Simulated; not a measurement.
GaH3Cl2O: molecular dynamics (part 1 of 3)

- system: GaH3Cl2O
- method: RKS revPBE/def2-SVP

It belongs to a series of runs on one base structure; here: dynamics from the highest image of the converged band. Figures and captions count atoms from 1; the log counts them from 0 in places.

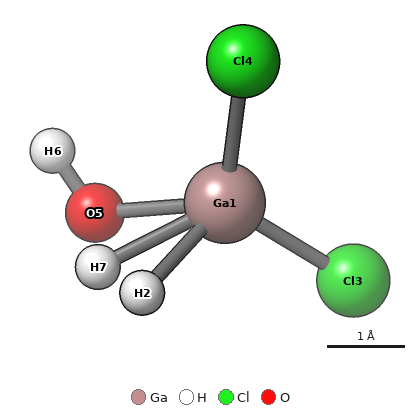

The structure as given in the input (ball-and-stick view, seen at a tilt; atoms are numbered from 1 in the order of the input). Sticks mark near contacts.

### Input
```yaml
crystal:
  periodic: [false, false, false]
  atoms:
    - { symbol: Ga, position_ang: [0.060987, -0.307721, -0.165308] }
    - { symbol: H, position_ang: [0.011228, -0.059682, 1.657885] }
    - { symbol: Cl, position_ang: [1.897477, 0.442903, -1.017432] }
    - { symbol: Cl, position_ang: [-1.875784, 0.130743, -1.037632] }
    - { symbol: O, position_ang: [0.177016, -2.070194, 0.669058] }
    - { symbol: H, position_ang: [-0.613859, -2.635318, 0.54698] }
    - { symbol: H, position_ang: [0.015336, -1.048531, 1.544049] }
basis:
  gaussian: { orbitals: def2-SVP }
hamiltonian:
  xc: revpbe
md:
  timestep: 0.5
  n_steps: 200
  ensemble: nve
  temperature: 300.0
  initial_velocities: maxwell_boltzmann
  seed: 11017
```

Launched with:
```bash
dft run input.yaml --threads 2 --pin off --max-ram 3072MiB --backend cpu --events-out ev --progress --plain --runs-dir out
```

### What the program printed
```
Engine: dft, x86_64-unknown-linux-gnu
Functional definition: revPBE
  parameter kappa = 1.245
  parameter beta = 0.06672455060314922
  exchange = pbe_x(kappa = kappa, mu = beta*pi^2/3)
  correlation = pbe_c(beta = beta)
1062 factors; their error is unknown
mean field evaluation 1: about -79489.9248 eV, gradient 6.1e1 eV
mean field evaluation 2: about -79432.6473 eV, gradient 1.7e2 eV
mean field evaluation 4: about -79495.7450 eV, gradient 1.5e1 eV
mean field evaluation 8: about -79496.1792 eV, gradient 1.7e-1 eV
mean field evaluation 16: about -79496.1253 eV, gradient 8.8e-5 eV
mean field -79496.12531641 eV, -2921.4287209690 hartree, gradient 3.2e-5 eV, S^2 0.000000; 0 other end points of the search recorded, 0 dependent functions left out
the calculation of the forces begins
reference -79496.12536144 eV, -2921.4287226236 hartree; 38, 38 occupied and 59, 59 virtual orbitals, 1062 factors
md step     0: t =     0.00 fs  T =   300.0 K  F+E_penalty+E_count = -79496.12531641 eV  E_kin = 0.193890 eV  conserved = -79495.93142641 eV  (27 SCF iters)
these checks for a lower state are left out or cut short: starts, cluster_reference, orbital_swaps, neighbouring_geometries, increment
1062 factors; their error is unknown
mean field -79496.12319766 eV, -2921.4286431062 hartree, gradient 6.1e-6 eV, S^2 0.000000; 0 other end points of the search recorded, 0 dependent functions left out
the calculation of the forces begins
reference -79496.12324271 eV, -2921.4286447618 hartree; 38, 38 occupied and 59, 59 virtual orbitals, 1062 factors
md step     1: t =     0.50 fs  T =   296.8 K  F+E_penalty+E_count = -79496.12319766 eV  E_kin = 0.191813 eV  conserved = -79495.93138451 eV  (32 SCF iters)
[... from here on the SCF iterations and repeated set-up lines of each step are left out, up to the last step ...]
md step     2: t =     1.00 fs  T =   287.7 K  F+E_penalty+E_count = -79496.11726298 eV  E_kin = 0.185961 eV  conserved = -79495.93130191 eV  (31 SCF iters)
md step     3: t =     1.50 fs  T =   274.7 K  F+E_penalty+E_count = -79496.10875177 eV  E_kin = 0.177549 eV  conserved = -79495.93120290 eV  (31 SCF iters)
md step     4: t =     2.00 fs  T =   260.0 K  F+E_penalty+E_count = -79496.09917691 eV  E_kin = 0.168065 eV  conserved = -79495.93111171 eV  (31 SCF iters)
md step     5: t =     2.50 fs  T =   245.9 K  F+E_penalty+E_count = -79496.08994631 eV  E_kin = 0.158901 eV  conserved = -79495.93104498 eV  (31 SCF iters)
md step     6: t =     3.00 fs  T =   233.8 K  F+E_penalty+E_count = -79496.08209566 eV  E_kin = 0.151087 eV  conserved = -79495.93100864 eV  (31 SCF iters)
md step     7: t =     3.50 fs  T =   224.7 K  F+E_penalty+E_count = -79496.07619123 eV  E_kin = 0.145194 eV  conserved = -79495.93099741 eV  (32 SCF iters)
md step     8: t =     4.00 fs  T =   218.8 K  F+E_penalty+E_count = -79496.07241399 eV  E_kin = 0.141417 eV  conserved = -79495.93099665 eV  (32 SCF iters)
md step     9: t =     4.50 fs  T =   216.3 K  F+E_penalty+E_count = -79496.07079020 eV  E_kin = 0.139802 eV  conserved = -79495.93098786 eV  (31 SCF iters)
md step    10: t =     5.00 fs  T =   217.4 K  F+E_penalty+E_count = -79496.07148267 eV  E_kin = 0.140527 eV  conserved = -79495.93095541 eV  (31 SCF iters)
md step    11: t =     5.50 fs  T =   223.0 K  F+E_penalty+E_count = -79496.07502265 eV  E_kin = 0.144126 eV  conserved = -79495.93089628 eV  (31 SCF iters)
md step    12: t =     6.00 fs  T =   234.5 K  F+E_penalty+E_count = -79496.08235311 eV  E_kin = 0.151530 eV  conserved = -79495.93082348 eV  (31 SCF iters)
md step    13: t =     6.50 fs  T =   253.6 K  F+E_penalty+E_count = -79496.09463044 eV  E_kin = 0.163870 eV  conserved = -79495.93076080 eV  (32 SCF iters)
md step    14: t =     7.00 fs  T =   281.8 K  F+E_penalty+E_count = -79496.11286449 eV  E_kin = 0.182134 eV  conserved = -79495.93073034 eV  (30 SCF iters)
md step    15: t =     7.50 fs  T =   320.1 K  F+E_penalty+E_count = -79496.13759000 eV  E_kin = 0.206850 eV  conserved = -79495.93074044 eV  (30 SCF iters)
md step    16: t =     8.00 fs  T =   368.2 K  F+E_penalty+E_count = -79496.16875221 eV  E_kin = 0.237964 eV  conserved = -79495.93078779 eV  (30 SCF iters)
md step    17: t =     8.50 fs  T =   425.4 K  F+E_penalty+E_count = -79496.20580042 eV  E_kin = 0.274932 eV  conserved = -79495.93086862 eV  (28 SCF iters)
md step    18: t =     9.00 fs  T =   490.1 K  F+E_penalty+E_count = -79496.24777538 eV  E_kin = 0.316767 eV  conserved = -79495.93100814 eV  (30 SCF iters)
md step    19: t =     9.50 fs  T =   559.7 K  F+E_penalty+E_count = -79496.29302029 eV  E_kin = 0.361742 eV  conserved = -79495.93127783 eV  (30 SCF iters)
md step    20: t =    10.00 fs  T =   628.9 K  F+E_penalty+E_count = -79496.33826296 eV  E_kin = 0.406472 eV  conserved = -79495.93179144 eV  (30 SCF iters)
md step    21: t =    10.50 fs  T =   687.8 K  F+E_penalty+E_count = -79496.37718951 eV  E_kin = 0.444545 eV  conserved = -79495.93264458 eV  (30 SCF iters)
md step    22: t =    11.00 fs  T =   720.7 K  F+E_penalty+E_count = -79496.39950705 eV  E_kin = 0.465768 eV  conserved = -79495.93373904 eV  (29 SCF iters)
md step    23: t =    11.50 fs  T =   709.5 K  F+E_penalty+E_count = -79496.39306748 eV  E_kin = 0.458559 eV  conserved = -79495.93450838 eV  (29 SCF iters)
md step    24: t =    12.00 fs  T =   647.8 K  F+E_penalty+E_count = -79496.35257255 eV  E_kin = 0.418681 eV  conserved = -79495.93389199 eV  (29 SCF iters)
md step    25: t =    12.50 fs  T =   561.0 K  F+E_penalty+E_count = -79496.29390584 eV  E_kin = 0.362585 eV  conserved = -79495.93132114 eV  (28 SCF iters)
md step    26: t =    13.00 fs  T =   511.6 K  F+E_penalty+E_count = -79496.25910893 eV  E_kin = 0.330657 eV  conserved = -79495.92845202 eV  (28 SCF iters)
md step    27: t =    13.50 fs  T =   560.2 K  F+E_penalty+E_count = -79496.29047632 eV  E_kin = 0.362051 eV  conserved = -79495.92842522 eV  (28 SCF iters)
md step    28: t =    14.00 fs  T =   705.7 K  F+E_penalty+E_count = -79496.38776891 eV  E_kin = 0.456079 eV  conserved = -79495.93168999 eV  (29 SCF iters)
md step    29: t =    14.50 fs  T =   878.5 K  F+E_penalty+E_count = -79496.50292499 eV  E_kin = 0.567752 eV  conserved = -79495.93517327 eV  (28 SCF iters)
md step    30: t =    15.00 fs  T =   999.2 K  F+E_penalty+E_count = -79496.58220742 eV  E_kin = 0.645766 eV  conserved = -79495.93644166 eV  (29 SCF iters)
md step    31: t =    15.50 fs  T =  1031.3 K  F+E_penalty+E_count = -79496.60220775 eV  E_kin = 0.666557 eV  conserved = -79495.93565033 eV  (29 SCF iters)
md step    32: t =    16.00 fs  T =   984.9 K  F+E_penalty+E_count = -79496.57060375 eV  E_kin = 0.636571 eV  conserved = -79495.93403237 eV  (29 SCF iters)
md step    33: t =    16.50 fs  T =   892.7 K  F+E_penalty+E_count = -79496.50944283 eV  E_kin = 0.576967 eV  conserved = -79495.93247581 eV  (29 SCF iters)
md step    34: t =    17.00 fs  T =   789.6 K  F+E_penalty+E_count = -79496.44158180 eV  E_kin = 0.510289 eV  conserved = -79495.93129253 eV  (29 SCF iters)
md step    35: t =    17.50 fs  T =   703.5 K  F+E_penalty+E_count = -79496.38516826 eV  E_kin = 0.454689 eV  conserved = -79495.93047948 eV  (27 SCF iters)
md step    36: t =    18.00 fs  T =   654.6 K  F+E_penalty+E_count = -79496.35303678 eV  E_kin = 0.423077 eV  conserved = -79495.92995984 eV  (29 SCF iters)
md step    37: t =    18.50 fs  T =   655.7 K  F+E_penalty+E_count = -79496.35350888 eV  E_kin = 0.423811 eV  conserved = -79495.92969803 eV  (28 SCF iters)
md step    38: t =    19.00 fs  T =   713.3 K  F+E_penalty+E_count = -79496.39075422 eV  E_kin = 0.461019 eV  conserved = -79495.92973549 eV  (26 SCF iters)
md step    39: t =    19.50 fs  T =   826.1 K  F+E_penalty+E_count = -79496.46409198 eV  E_kin = 0.533896 eV  conserved = -79495.93019632 eV  (26 SCF iters)
md step    40: t =    20.00 fs  T =   982.4 K  F+E_penalty+E_count = -79496.56616934 eV  E_kin = 0.634900 eV  conserved = -79495.93126913 eV  (26 SCF iters)
md step    41: t =    20.50 fs  T =  1156.2 K  F+E_penalty+E_count = -79496.68039277 eV  E_kin = 0.747265 eV  conserved = -79495.93312755 eV  (26 SCF iters)
md step    42: t =    21.00 fs  T =  1305.0 K  F+E_penalty+E_count = -79496.77907283 eV  E_kin = 0.843398 eV  conserved = -79495.93567447 eV  (26 SCF iters)
md step    43: t =    21.50 fs  T =  1374.6 K  F+E_penalty+E_count = -79496.82639001 eV  E_kin = 0.888381 eV  conserved = -79495.93800949 eV  (26 SCF iters)
md step    44: t =    22.00 fs  T =  1324.0 K  F+E_penalty+E_count = -79496.79368287 eV  E_kin = 0.855680 eV  conserved = -79495.93800272 eV  (26 SCF iters)
md step    45: t =    22.50 fs  T =  1171.2 K  F+E_penalty+E_count = -79496.69062843 eV  E_kin = 0.756945 eV  conserved = -79495.93368323 eV  (26 SCF iters)
md step    46: t =    23.00 fs  T =  1022.5 K  F+E_penalty+E_count = -79496.58825699 eV  E_kin = 0.660816 eV  conserved = -79495.92744058 eV  (24 SCF iters)
md step    47: t =    23.50 fs  T =  1009.1 K  F+E_penalty+E_count = -79496.57838601 eV  E_kin = 0.652200 eV  conserved = -79495.92618604 eV  (25 SCF iters)
md step    48: t =    24.00 fs  T =  1156.0 K  F+E_penalty+E_count = -79496.67868407 eV  E_kin = 0.747127 eV  conserved = -79495.93155757 eV  (25 SCF iters)
md step    49: t =    24.50 fs  T =  1352.7 K  F+E_penalty+E_count = -79496.81133735 eV  E_kin = 0.874232 eV  conserved = -79495.93710495 eV  (25 SCF iters)
md step    50: t =    25.00 fs  T =  1471.9 K  F+E_penalty+E_count = -79496.88967911 eV  E_kin = 0.951261 eV  conserved = -79495.93841799 eV  (25 SCF iters)
md step    51: t =    25.50 fs  T =  1467.3 K  F+E_penalty+E_count = -79496.88488759 eV  E_kin = 0.948314 eV  conserved = -79495.93657345 eV  (26 SCF iters)
md step    52: t =    26.00 fs  T =  1366.9 K  F+E_penalty+E_count = -79496.81742089 eV  E_kin = 0.883447 eV  conserved = -79495.93397365 eV  (25 SCF iters)
md step    53: t =    26.50 fs  T =  1224.7 K  F+E_penalty+E_count = -79496.72342800 eV  E_kin = 0.791553 eV  conserved = -79495.93187519 eV  (25 SCF iters)
md step    54: t =    27.00 fs  T =  1089.1 K  F+E_penalty+E_count = -79496.63436488 eV  E_kin = 0.703854 eV  conserved = -79495.93051051 eV  (27 SCF iters)
md step    55: t =    27.50 fs  T =   993.2 K  F+E_penalty+E_count = -79496.57166902 eV  E_kin = 0.641932 eV  conserved = -79495.92973654 eV  (27 SCF iters)
md step    56: t =    28.00 fs  T =   956.9 K  F+E_penalty+E_count = -79496.54784755 eV  E_kin = 0.618434 eV  conserved = -79495.92941345 eV  (27 SCF iters)
md step    57: t =    28.50 fs  T =   988.1 K  F+E_penalty+E_count = -79496.56813653 eV  E_kin = 0.638611 eV  conserved = -79495.92952587 eV  (27 SCF iters)
md step    58: t =    29.00 fs  T =  1083.7 K  F+E_penalty+E_count = -79496.63060486 eV  E_kin = 0.700413 eV  conserved = -79495.93019179 eV  (26 SCF iters)
md step    59: t =    29.50 fs  T =  1226.8 K  F+E_penalty+E_count = -79496.72449182 eV  E_kin = 0.792881 eV  conserved = -79495.93161058 eV  (26 SCF iters)
md step    60: t =    30.00 fs  T =  1382.9 K  F+E_penalty+E_count = -79496.82766467 eV  E_kin = 0.893750 eV  conserved = -79495.93391427 eV  (27 SCF iters)
md step    61: t =    30.50 fs  T =  1499.4 K  F+E_penalty+E_count = -79496.90581880 eV  E_kin = 0.969059 eV  conserved = -79495.93675937 eV  (27 SCF iters)
md step    62: t =    31.00 fs  T =  1517.7 K  F+E_penalty+E_count = -79496.91958727 eV  E_kin = 0.980903 eV  conserved = -79495.93868474 eV  (27 SCF iters)
md step    63: t =    31.50 fs  T =  1409.3 K  F+E_penalty+E_count = -79496.84793956 eV  E_kin = 0.910811 eV  conserved = -79495.93712881 eV  (27 SCF iters)
md step    64: t =    32.00 fs  T =  1225.8 K  F+E_penalty+E_count = -79496.72354981 eV  E_kin = 0.792247 eV  conserved = -79495.93130315 eV  (27 SCF iters)
md step    65: t =    32.50 fs  T =  1099.1 K  F+E_penalty+E_count = -79496.63665435 eV  E_kin = 0.710378 eV  conserved = -79495.92627654 eV  (26 SCF iters)
md step    66: t =    33.00 fs  T =  1132.3 K  F+E_penalty+E_count = -79496.65997015 eV  E_kin = 0.731792 eV  conserved = -79495.92817779 eV  (27 SCF iters)
md step    67: t =    33.50 fs  T =  1288.4 K  F+E_penalty+E_count = -79496.76693164 eV  E_kin = 0.832665 eV  conserved = -79495.93426675 eV  (26 SCF iters)
md step    68: t =    34.00 fs  T =  1438.2 K  F+E_penalty+E_count = -79496.86731637 eV  E_kin = 0.929508 eV  conserved = -79495.93780829 eV  (25 SCF iters)
md step    69: t =    34.50 fs  T =  1490.6 K  F+E_penalty+E_count = -79496.90071955 eV  E_kin = 0.963363 eV  conserved = -79495.93735649 eV  (25 SCF iters)
md step    70: t =    35.00 fs  T =  1438.0 K  F+E_penalty+E_count = -79496.86456731 eV  E_kin = 0.929395 eV  conserved = -79495.93517276 eV  (25 SCF iters)
md step    71: t =    35.50 fs  T =  1320.1 K  F+E_penalty+E_count = -79496.78620565 eV  E_kin = 0.853154 eV  conserved = -79495.93305200 eV  (25 SCF iters)
md step    72: t =    36.00 fs  T =  1182.7 K  F+E_penalty+E_count = -79496.69586980 eV  E_kin = 0.764371 eV  conserved = -79495.93149886 eV  (25 SCF iters)
md step    73: t =    36.50 fs  T =  1062.4 K  F+E_penalty+E_count = -79496.61710076 eV  E_kin = 0.686657 eV  conserved = -79495.93044331 eV  (25 SCF iters)
md step    74: t =    37.00 fs  T =   985.0 K  F+E_penalty+E_count = -79496.56640826 eV  E_kin = 0.636629 eV  conserved = -79495.92977898 eV  (25 SCF iters)
md step    75: t =    37.50 fs  T =   966.6 K  F+E_penalty+E_count = -79496.55424191 eV  E_kin = 0.624726 eV  conserved = -79495.92951592 eV  (26 SCF iters)
md step    76: t =    38.00 fs  T =  1013.2 K  F+E_penalty+E_count = -79496.58459281 eV  E_kin = 0.654822 eV  conserved = -79495.92977074 eV  (25 SCF iters)
md step    77: t =    38.50 fs  T =  1117.8 K  F+E_penalty+E_count = -79496.65317253 eV  E_kin = 0.722441 eV  conserved = -79495.93073156 eV  (24 SCF iters)
md step    78: t =    39.00 fs  T =  1256.7 K  F+E_penalty+E_count = -79496.74478144 eV  E_kin = 0.812200 eV  conserved = -79495.93258187 eV  (25 SCF iters)
md step    79: t =    39.50 fs  T =  1386.4 K  F+E_penalty+E_count = -79496.83130313 eV  E_kin = 0.896040 eV  conserved = -79495.93526313 eV  (25 SCF iters)
md step    80: t =    40.00 fs  T =  1448.7 K  F+E_penalty+E_count = -79496.87421478 eV  E_kin = 0.936264 eV  conserved = -79495.93795057 eV  (27 SCF iters)
md step    81: t =    40.50 fs  T =  1393.5 K  F+E_penalty+E_count = -79496.83914166 eV  E_kin = 0.900599 eV  conserved = -79495.93854313 eV  (25 SCF iters)
md step    82: t =    41.00 fs  T =  1226.5 K  F+E_penalty+E_count = -79496.72747090 eV  E_kin = 0.792703 eV  conserved = -79495.93476752 eV  (25 SCF iters)
md step    83: t =    41.50 fs  T =  1046.1 K  F+E_penalty+E_count = -79496.60442454 eV  E_kin = 0.676091 eV  conserved = -79495.92833389 eV  (25 SCF iters)
md step    84: t =    42.00 fs  T =   991.6 K  F+E_penalty+E_count = -79496.56699506 eV  E_kin = 0.640886 eV  conserved = -79495.92610936 eV  (26 SCF iters)
md step    85: t =    42.50 fs  T =  1109.2 K  F+E_penalty+E_count = -79496.64764113 eV  E_kin = 0.716862 eV  conserved = -79495.93077930 eV  (25 SCF iters)
md step    86: t =    43.00 fs  T =  1303.0 K  F+E_penalty+E_count = -79496.77849695 eV  E_kin = 0.842101 eV  conserved = -79495.93639611 eV  (25 SCF iters)
md step    87: t =    43.50 fs  T =  1443.6 K  F+E_penalty+E_count = -79496.87116432 eV  E_kin = 0.933023 eV  conserved = -79495.93814152 eV  (24 SCF iters)
md step    88: t =    44.00 fs  T =  1473.5 K  F+E_penalty+E_count = -79496.88906567 eV  E_kin = 0.952303 eV  conserved = -79495.93676242 eV  (25 SCF iters)
md step    89: t =    44.50 fs  T =  1407.7 K  F+E_penalty+E_count = -79496.84433519 eV  E_kin = 0.909810 eV  conserved = -79495.93452538 eV  (25 SCF iters)
md step    90: t =    45.00 fs  T =  1290.6 K  F+E_penalty+E_count = -79496.76667599 eV  E_kin = 0.834098 eV  conserved = -79495.93257809 eV  (25 SCF iters)
md step    91: t =    45.50 fs  T =  1165.8 K  F+E_penalty+E_count = -79496.68456247 eV  E_kin = 0.753435 eV  conserved = -79495.93112786 eV  (24 SCF iters)
```

Time and hardware: the revPBE/def2-SVP dynamics run behind this (7 atoms in its input) took 3.5 min of wall time on 2 threads of Intel Xeon Platinum 8488C (Sapphire Rapids), with a peak memory of 0.16 GiB. The host was shared, so the time is rough. The program was a development build.
